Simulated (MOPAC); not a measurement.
# SnSiH3F3 (SMILES [F][Sn]([F])([F])[SiH3]) at AM1

Aim: the vertical ionisation energy of SnSiH3F3 at AM1, from 2 runs. 

The results are computed with MOPAC 23.2.5.

6 further runs of the same task are left out: 6 set aside as unsound or not needed.

## (1) The molecule

The species is SnSiH3F3 (8 atoms), meant as a singlet with charge 0. SMILES: `[F][Sn]([F])([F])[SiH3]`. The shape was relaxed beforehand at AM1.

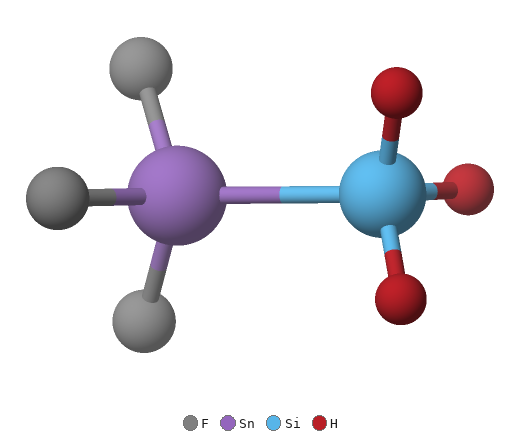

The structure, seen from a chosen angle (fluorine grey, tin purple, silicon blue, hydrogen red).

## (2) Vibrational wavenumbers at AM1

job.mop

```
am1 thermo(298,398,100) force threads=1 aux(precision=6)
F3H3SiSn frequencies
[F][Sn]([F])([F])[SiH3]
F 0.191362 1 -2.179701 1 1.374668 1
Sn 0.813207 1 -0.782319 1 0.295975 1
F 2.260935 1 -0.099650 1 1.266054 1
F 1.631850 1 -1.670776 1 -1.133461 1
Si -0.977391 1 0.964077 1 -0.377850 1
H -1.520198 1 1.609482 1 0.827867 1
H -0.369724 1 1.986548 1 -1.243987 1
H -2.069713 1 0.298917 1 -1.105275 1
```

Run with:

```bash
$ mopac job.mop
```

job.out, cut to the lines that bear on the results:

```text
MOPAC v23.2.5
AM1 CALCULATION RESULTS
[...]
           Empirical Formula: H3 F3 Sn Si  =     8 atoms
      MOLECULAR POINT GROUP   :   C3v
[...]
 DIPOLE           X         Y         Z       TOTAL
 POINT-CHG.     0.602    -0.765    -1.040     1.425
 HYBRID         0.246    -0.311    -0.422     0.579
 SUM            0.849    -1.076    -1.462     2.004
          GRADIENT NORM =   0.09124
[...]
          ZERO POINT ENERGY      18.432 KCAL/MOL
[...]
 FREQUENCY            77.09         Si5 -- H 7         +33.3% (441.4%)      0.0%
[...]
 FREQUENCY           121.30         Sn2 -- Si5         +28.4% (187.5%)      0.0%
[...]
 FREQUENCY           714.15         Sn2 -- F 3         +54.9% ( 77.4%)     95.9%
[...]
 FREQUENCY           784.69         Si5 -- H 7         +58.2% ( 60.8%)      0.0%
[...]
 FREQUENCY          2232.77         Si5 -- H 6         +60.4% ( 78.4%)     98.9%
[...]
 FREQUENCY          2246.05         Si5 -- H 8         +33.3% ( 56.9%)     98.3%
[...]
   TEMP. (K)   PARTITION FUNCTION   H.O.F.    ENTHALPY  HEAT CAPACITY ENTROPY
                                   KCAL/MOL   CAL/MOLE    CAL/K/MOL  CAL/K/MOL
 298.00  VIB.     0.2326D+03                  3623.4175    20.9877    22.9881
         ROT.     0.1098D+06                   888.2803     2.9808    26.0450
         INT.     0.2554D+08                  4511.6978    23.9685    49.0331
         TRA.     0.2875D+28                  1480.4672     4.9680    41.8815
         TOT.                     -178.626    5992.1649    28.9365    90.9146
 298.00  VIB.     0.2326D+03                  3623.4175    20.9877    22.9881
         ROT.     0.1098D+06                   888.2803     2.9808    26.0450
[...]
           FORCE CONSTANT IN CARTESIAN COORDINATES (Millidynes/A)
    ATOM   CHEMICAL       X               Y               Z
   NUMBER   SYMBOL  FORCE CONSTANT  FORCE CONSTANT  FORCE CONSTANT
      1       F        4.751962        0.158831        0.166455
      2      Sn        6.031647        5.745789        5.091340
      3       F        0.399196        4.511598        0.166454
      4       F        0.399960        0.549267        4.128020
      5      Si        3.779094        3.599636        3.188781
      6       H        0.418049        0.540202        2.290497
      7       H        2.849473        0.203886        0.195389
      8       H        0.417479        2.635800        0.195469
[...]
 * JOB ENDED NORMALLY *
[...]
```

Run time: 0.08 s. Hardware: 1 thread of Arm Neoverse V1, shared host.

## (3) The doublet cation: the energy at AM1

input.mop

```
DISP CHARGE=1 UHF 1SCF AM1 AUX(PRECISION=9) THREADS=1
F3H3SiSn

F 0.191362 1 -2.179701 1 1.374668 1
Sn 0.813207 1 -0.782319 1 0.295975 1
F 2.260935 1 -0.099650 1 1.266054 1
F 1.631850 1 -1.670776 1 -1.133461 1
Si -0.977391 1 0.964077 1 -0.377850 1
H -1.520198 1 1.609482 1 0.827867 1
H -0.369724 1 1.986548 1 -1.243987 1
H -2.069713 1 0.298917 1 -1.105275 1
```

Run with:

```bash
$ mopac input.mop
```

input.out, cut to the lines that bear on the results:

```text
MOPAC v23.2.5
AM1 CALCULATION RESULTS
[...]
           Empirical Formula: H3 F3 Sn Si  =     8 atoms
      MOLECULAR POINT GROUP   :   C3v
[...]
     SCF FIELD WAS ACHIEVED
[...]
                              SUM =         48.00073 KCAL/MOL = FINAL HEAT OF FORMATION
          TOTAL ENERGY            =      -1638.12014 EV
          ELECTRONIC ENERGY       =      -3593.83024 EV
          CORE-CORE REPULSION     =       1955.71010 EV
          COSMO AREA              =        142.80 SQUARE ANGSTROMS
          COSMO VOLUME            =        136.89 CUBIC ANGSTROMS
          IONIZATION POTENTIAL    =         16.519272 EV
          ALPHA SOMO LUMO (EV)    =        -16.519 -7.724
          BETA  SOMO LUMO (EV)    =        -17.131 -9.568
          NO. OF ALPHA ELECTRONS  =         16
          NO. OF BETA  ELECTRONS  =         15
          MOLECULAR WEIGHT        =        206.7944         POINT GROUP:  C3v
[...]
              NET ATOMIC CHARGES AND DIPOLE CONTRIBUTIONS
  ATOM NO.   TYPE          CHARGE      No. of ELECS.   s-Pop       p-Pop
    1          F          -0.607299        7.6073     1.88069     5.72660
    2         Sn           2.692214        1.3078     0.66626     0.64153
    3          F          -0.607297        7.6073     1.88070     5.72660
    4          F          -0.607360        7.6074     1.88068     5.72668
    5         Si           0.225352        3.7746     0.99585     2.77880
    6          H          -0.031830        1.0318     1.03183
    7          H          -0.031887        1.0319     1.03189
    8          H          -0.031893        1.0319     1.03189
 DIPOLE           X         Y         Z       TOTAL
 POINT-CHG.    -5.164     5.034    -1.944     7.469
 HYBRID        -0.144     0.141    -0.055     0.209
 SUM           -5.308     5.174    -1.999     7.677
[...]
                    (S**2)  =    0.767958
[...]
 * JOB ENDED NORMALLY *
[...]
```

Run time: 0.04 s. Hardware: 1 thread of Arm Neoverse V1, shared host.

## (4) Outcome

Level: AM1.

| quantity | value |
| --- | --- |
| run 2, AM1: heat of formation | -178.6 kcal/mol |
| doublet cation: total energy | -60.19980 Eh |
| doublet cation: HOMO energy (over α and β) | -16.52 eV |
| doublet cation: LUMO energy (over α and β) | -9.57 eV |
| doublet cation: heat of formation | 48.0 kcal/mol |
| doublet cation: ⟨S²⟩ | 0.768 |
| vertical ionisation energy (to the doublet cation) | 9.827 eV |

In words: Removing an electron at fixed nuclei costs 9.83 eV (948 kJ/mol).
